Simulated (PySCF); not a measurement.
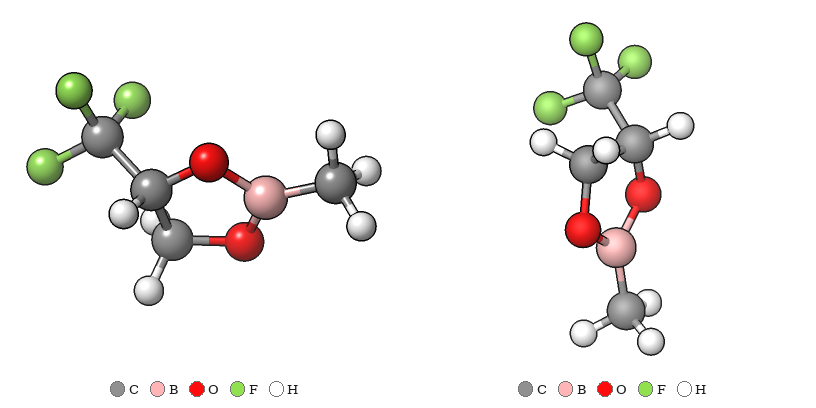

Both panels show the same species.

Geometry: a frame of a GFN2-xTB molecular-dynamics simulation, not a minimum.

> What is the molecular formula?

C4H6BF3O2, 16 atoms: 4 carbon, 6 hydrogen, 1 boron, 3 fluorine and 2 oxygen.

> Name some functional groups or characteristic bonds that it holds.

Among them: C–F bond.

Run time: the PBE0/pcSseg-1 NMR shielding run behind this (16 atoms in its input) took 83 s of wall time on one thread (processor not recorded).
